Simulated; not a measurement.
CH$_{7}$BFOP: several calculations on one system

## 1. Relaxation

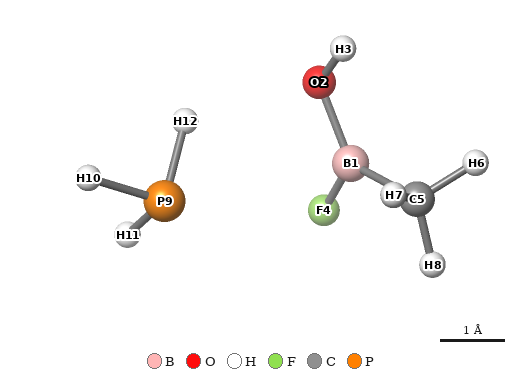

This is the input geometry for a relaxation of CH₇BFOP. The picture is a ball-and-stick view, seen at a tilt.

The run was meant to prepare an end point of a later path (reaction) calculation, from a guessed geometry; whether the relaxed structure still is that end point isn't judged here.

The calculation used RHF/6-31G*.

The input:
```yaml
crystal:
  periodic: [false, false, false]
  atoms:
    - { symbol: B, position_ang: [-0.260952, -0.2495, -0.041275] }
    - { symbol: O, position_ang: [-0.170284, -0.48942, 1.309703] }
    - { symbol: H, position_ang: [-0.998935, -0.70507, 1.714057] }
    - { symbol: F, position_ang: [0.890932, -0.05092, -0.657943] }
    - { symbol: C, position_ang: [-1.618308, -0.265524, -0.846353] }
    - { symbol: H, position_ang: [-2.094418, -1.24255, -0.784322] }
    - { symbol: H, position_ang: [-2.324409, 0.455332, -0.443754] }
    - { symbol: H, position_ang: [-1.465778, -0.035055, -1.893694] }
    - { symbol: P, position_ang: [0.488772, 2.613783, 0.957383] }
    - { symbol: H, position_ang: [0.505948, 3.615966, 1.940894] }
    - { symbol: H, position_ang: [1.827555, 2.76122, 0.57278] }
    - { symbol: H, position_ang: [0.670277, 1.510138, 1.815824] }
basis:
  gaussian: { orbitals: "6-31G*" }
hamiltonian:
  xc: hf
relax:
  f_tol: 0.03
  max_steps: 50
```

Launched with:
```bash
dft run input.yaml --threads 1 --pin off --max-ram 2048MiB --backend cpu --events-out ev --progress --plain --runs-dir out
```

Question: What does the optimiser find from here?

Answer: The largest move after the best rigid fit is that of H3, 1.39 Å. Largest moves by element: H 1.39 Å, O 1.11 Å, P 0.61 Å, F 0.61 Å, B 0.46 Å, C 0.04 Å. Some distances before and after: B1–O2 1.375 → 1.346 Å, P9–H12 1.410 → 1.401 Å, B1–F4 1.322 → 1.326 Å, C5–H8 1.083 → 1.087 Å. Bond angles that change, for instance: B1–C5–H6 110.9° → 114.0°, F4–B1–C5 120.9° → 118.8°. Among other motions, groups turn about B1–C5 by about 55°. Over 28 accepted moves (32 points after the start) the energy falls by 0.280 eV. The largest force component goes from 1 to 0.016 eV/Å. The line search rejected the trial steps at points 6, 16, 19, 29 of the run, counted from 0. The forces were under the threshold at step 27 (counted from 0), but the run went on from there. Cost: 90 s on 1 thread of Arm Neoverse V2, on a shared host, peak memory 0.18 GiB.

The structure at the end:

```xyz
12

B    -0.4351   -0.6489    0.0969
O    -0.4724   -1.5359    1.1084
H    -1.3090   -1.9623    1.2162
F     0.7245   -0.0283   -0.0754
C    -1.6367   -0.2983   -0.8669
H    -2.5115   -0.9275   -0.7299
H    -1.9416    0.7346   -0.7107
H    -1.3252   -0.3745   -1.9058
P     0.5731    3.0740    1.3460
H     0.9028    4.3270    1.8856
H     1.3614    3.2065    0.1953
H     1.5202    2.3520    2.0836
```

The end point in the same view:

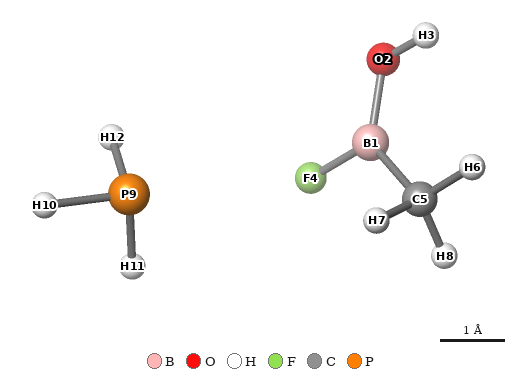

Limits of the set-up: the start holds two separate molecules, 2.2 Å apart at their closest, whose relative position is a soft coordinate and is computed without a dispersion correction; Hartree-Fock leaves out electron correlation.

## 2. Relaxation

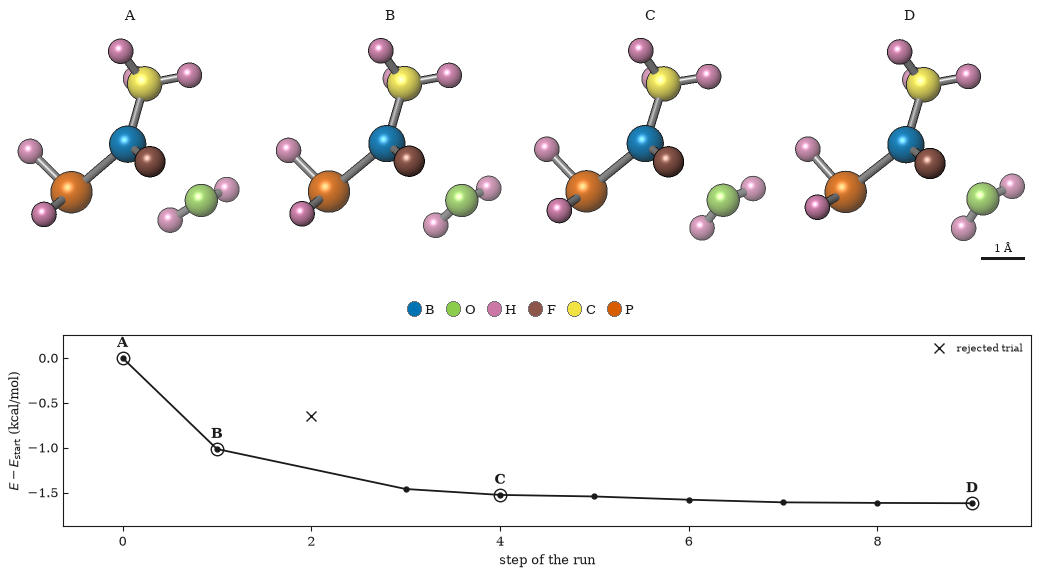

Frames of a relaxation of CH7BFOP, marked on the history of the run. Style: ball-and-stick. Shown at a tilt.

The run was meant to prepare an end point of a later path (reaction) calculation, from a guessed geometry; whether the relaxed structure still is that end point isn't judged here.

The calculation used RHF/6-31G* in the program. Settings: no spin polarisation; force threshold 0.03 eV/Å; at most 50 steps.

Describe the path.

Answer. After 8 accepted moves (9 points after the start) the energy has fallen by 1.62 kcal/mol. Largest force component: 1.2 eV/Å at the start, 0.021 eV/Å at the end. The line search rejected the trial step at point 2 of the run, counted from 0. The largest move after the best rigid fit is that of an H atom, 0.40 Å. Largest moves by element: H 0.40 Å, P 0.16 Å, O 0.13 Å, F 0.05 Å, B 0.05 Å, C 0.03 Å. Near-neighbour distances that change, for instance: B–P 1.929 → 1.955 Å, H–O 0.971 → 0.949 Å. From step 0 to 1: an H atom moves most (0.20 Å), energy −1.02 kcal/mol. From step 1 to 4: an H atom moves most (0.18 Å), energy −0.51 kcal/mol. From step 4 to 9: an H atom moves most (0.10 Å), energy −0.09 kcal/mol.

```tsv
step	E − E(0), kcal/mol	largest force component, eV/Å	note
0	0.00	1.2142	
1	-1.02	0.9363	
2	-0.65	0.6416	rejected
3	-1.46	0.3436	
4	-1.53	0.2896	
5	-1.54	0.1330	
6	-1.58	0.1346	
7	-1.61	0.0763	
8	-1.62	0.0355	
9	-1.62	0.0215
```

Limits of the set-up: the start holds two separate molecules, 2.6 Å apart at their closest, whose relative position is a soft coordinate and is computed without a dispersion correction; Hartree-Fock leaves out electron correlation.

## 3. Path

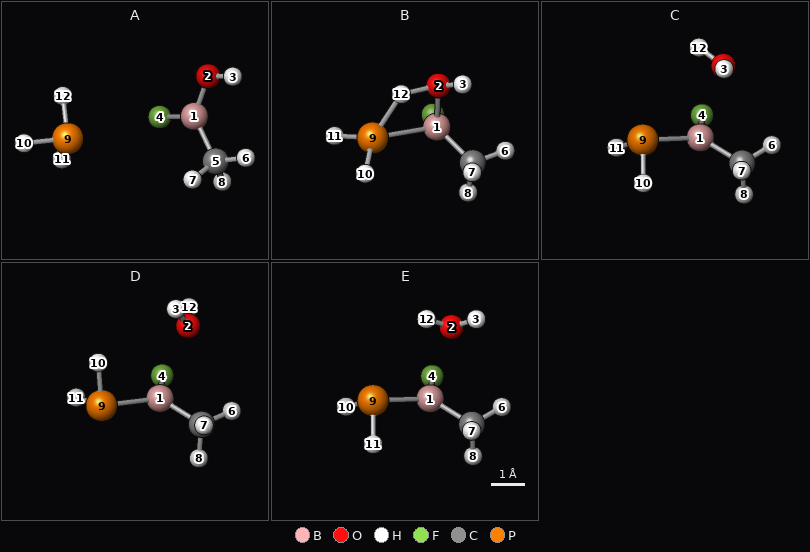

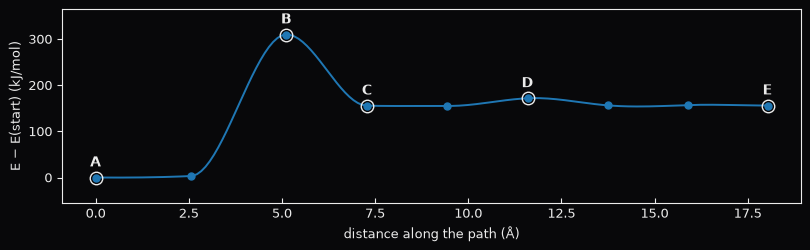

A nudged-elastic-band calculation for CH7BFOP, made up at the start of CH4BFO and PH3. Images are numbered from 0 (start) to 8 (end). Frames A to E are images 0, 2, 3, 5, 8. Style: ball-and-stick. Shown at a tilt.

Level of theory: RHF/6-31G* in the program. Set-up: 7 movable images; climbing image; force threshold 0.05 eV/Å; iteration limit 60; starting path through a guess of the saddle point.

Question: What happens along the path, and what is the barrier?

Answer: The path has more than one stage, and so few images may leave a stage unresolved. Breaking: B1–O2 (1.35 → 1.54 at the top → 2.71 Å), P9–H12 (1.40 → 1.68 at the top → 3.17 Å). Forming: B1–P9 (4.05 → 2.16 at the top → 1.95 Å), O2–H12 (4.48 → 1.26 at the top → 0.95 Å). The highest point, image 2, lies 309.9 kJ/mol above the start and 153.9 kJ/mol above the end; the end is at +156.0 kJ/mol relative to the start. The band converged in 54 iterations. The largest component of the band force went from 31 to 0.039 eV/Å. The climbing image converged on the top of the path. Its vibrational analysis gives one imaginary mode (1934i cm⁻¹), as a transition state must have.

Limits of the set-up: the start holds two separate molecules, 3.3 Å apart at their closest, whose relative position is a soft coordinate and is computed without a dispersion correction; Hartree-Fock leaves out electron correlation.
